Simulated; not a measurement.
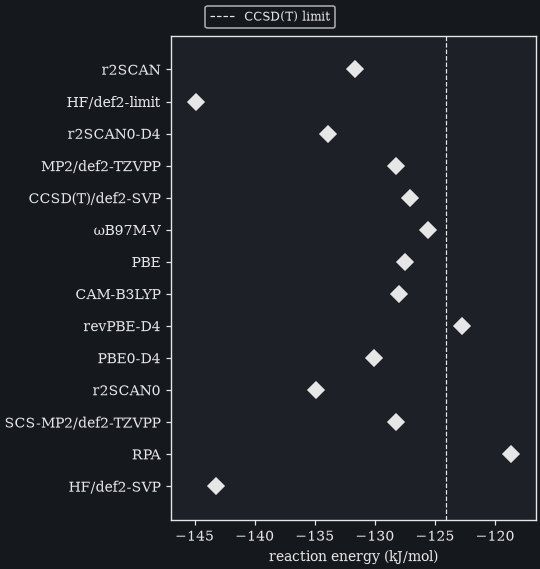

Electronic reaction energy of C₂H₈GaN (C[CH2][GaH][NH2]) + H₂Se ([SeH2]) → GaNH₄Se ([NH2][GaH][SeH]) + C₂H₆ (CC) (SMILES in brackets) at several levels (functionals in def2-TZVPP unless a basis is named), isolated molecules at PBE0-D4 triple-zeta geometries, minima by their frequencies, no zero-point or thermal terms. The line is frozen-core CCSD(T) at the basis limit (MP2 extrapolated from triple and quadruple zeta, plus CCSD(T) less MP2 in a smaller set). RPA holds a correlation term that converges slowly with the basis, so part of the distance to the limit is basis error. No dispersion term is added to r2SCAN, PBE, CAM-B3LYP and r2SCAN0. The distance of MP2/def2-TZVPP, CCSD(T)/def2-SVP, SCS-MP2/def2-TZVPP and HF/def2-SVP to the limit includes basis error.

Q: Which level comes closest to the line (CCSD(T) limit), and which misses most?

A: Closest revPBE-D4 (−122.7 kJ/mol), against −124.1 kJ/mol; farthest HF/def2-limit (−144.8 kJ/mol).

Q: Give the values.

A:
```
             level  kJ/mol  less CCSD(T) limit
            r2SCAN  −131.6                −7.5
     HF/def2-limit  −144.8               −20.7
        r2SCAN0-D4  −133.9                −9.8
    MP2/def2-TZVPP  −128.3                −4.2
  CCSD(T)/def2-SVP  −127.1                −3.0
           ωB97M-V  −125.6                −1.5
               PBE  −127.5                −3.4
         CAM-B3LYP  −128.0                −3.9
         revPBE-D4  −122.7                 1.4
           PBE0-D4  −130.0                −5.9
           r2SCAN0  −134.9               −10.8
SCS-MP2/def2-TZVPP  −128.2                −4.1
               RPA  −118.7                 5.4
       HF/def2-SVP  −143.2               −19.2
     CCSD(T) limit  −124.1                 0.0
```

Caveats: no scalar relativity up to krypton; outer-core shells are correlated without core-valence functions, which makes the correlated values less sure; one conformer of each flexible molecule.
